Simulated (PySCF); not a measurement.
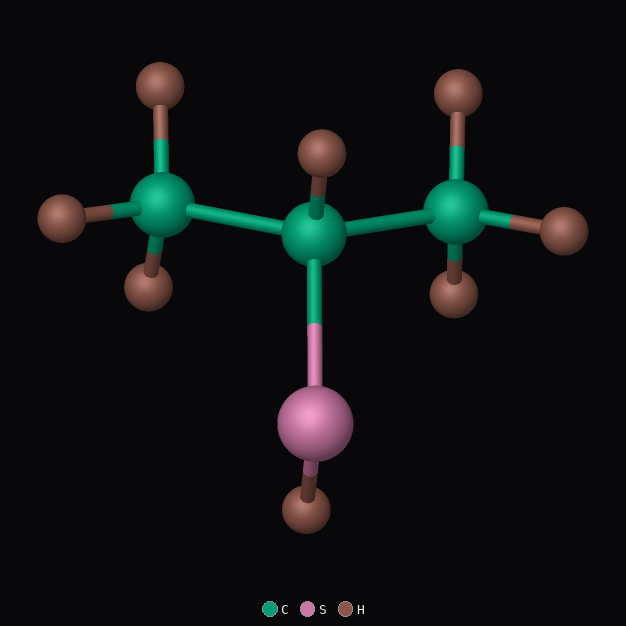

The picture comes from a calculation with PySCF.

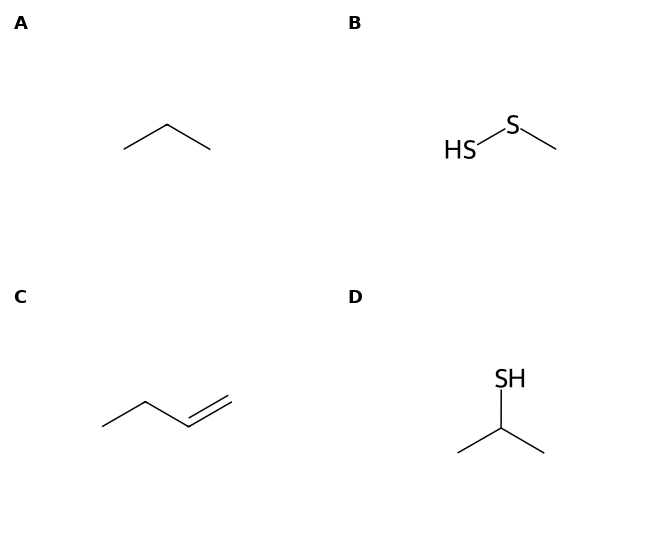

### Which structural formula matches the 3D model?

D, `CC(C)S`.

Time and hardware: 4 timed runs behind this (inputs of 7 to 12 atoms) took 12 to 41 s of wall time each, on one thread of Arm Neoverse V1 or Arm Neoverse V2. The hosts were shared with other jobs.
